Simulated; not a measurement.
The plutonium ion Pu⁷⁷⁺; electrons: [He] 2s2 2p5 3s2 3p6. Theory: scalar-relativistic Kohn-Sham, PBEsol, spin-unpolarised, spherical densities, finite nucleus (computed with the in-house radial solver).

```
Z 94
configuration [He] 2s2 2p5 3s2 3p6
relativity scalar-relativistic
functional pbe_sol,pbe_sol
spin unpolarised
nucleus finite rms 5.8948 fm
c 137.035999084
```

Wanted: the number of electrons inside radius r (solid) and the radial density 4πr²ρ (dashed).

The count levels off at 17 electrons. Half of them lie within 0.0719 bohr, 90 % within 0.174 bohr and 99 % within 0.249 bohr. The radial density has minima at 0.0179 and 0.0845 bohr, where the count stands at 1.9 and 9.3; these part the shells that the density resolves.

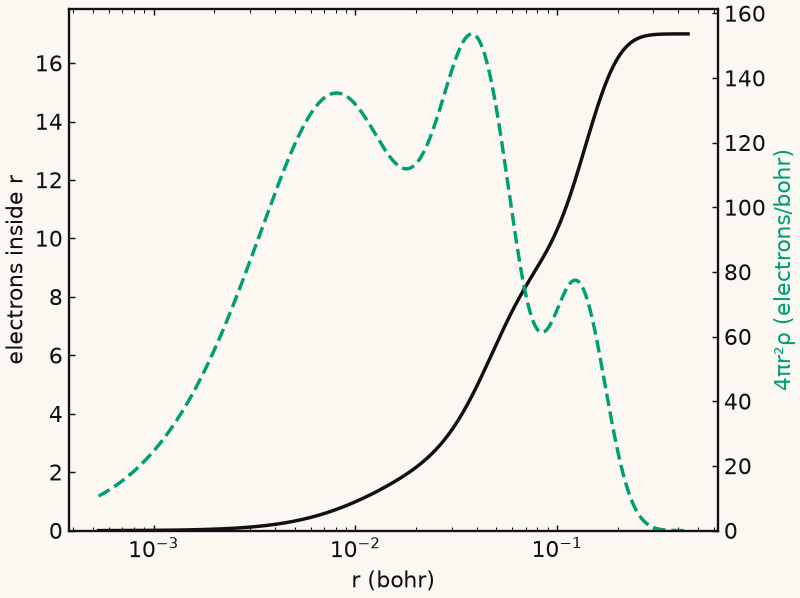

Cost: the run behind this took 0.08 s on one thread (processor not recorded).
